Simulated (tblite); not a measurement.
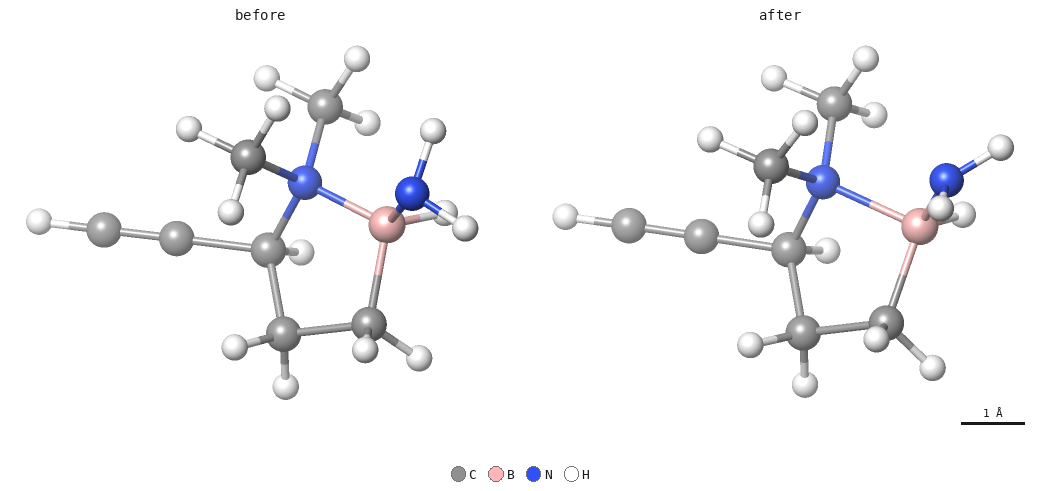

The structure of C$_{7}$H$_{15}$BN$_{2}$ before (left) and after (right) a relaxation, at one scale.

A ball-and-stick model, seen at a tilt.

The calculation used GFN2-xTB geometry optimisation, gas phase in tblite 0.8.0. 

**Describe what moved and what it gained.**

The largest moves after the best rigid fit, 0.84 Å, are those of H atoms. By element the largest moves are H 0.84 Å, N 0.42 Å, B 0.22 Å, C 0.18 Å. Among the contacts that change: B–N 1.559 → 1.762 Å, B–N 1.544 → 1.467 Å, C–C 1.500 → 1.450 Å, H–N 1.053 → 1.005 Å. Bond angles that change, for instance: B–N–H 107.1° → 118.5°, B–N–H 107.4° → 118.6°, C–B–N 105.9° → 97.1°. The energy falls by 16.1 kcal/mol in 121 geometry steps. Cost: 1.9 s on 1 thread of Arm Neoverse N1, with other jobs on the host.
